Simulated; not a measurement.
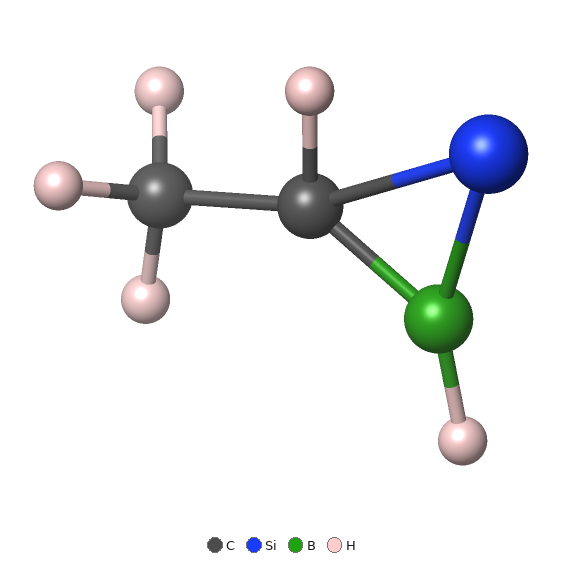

Every bond is drawn as one stick, whatever its order.

Computed geometry: PBE0-D4/def2-TZVP optimisation. No frequency run is at hand to confirm it as a minimum.

Description:

Formula C₂H₅BSi. Coordination, clear cases only: 1 C tetrahedral.

Timing: the PBE0-D4/def2-TZVP run behind this (9 atoms in its input) needed 19 s of wall time on 2 threads of Arm Neoverse V2. The host was shared with other jobs. The program was a development build.
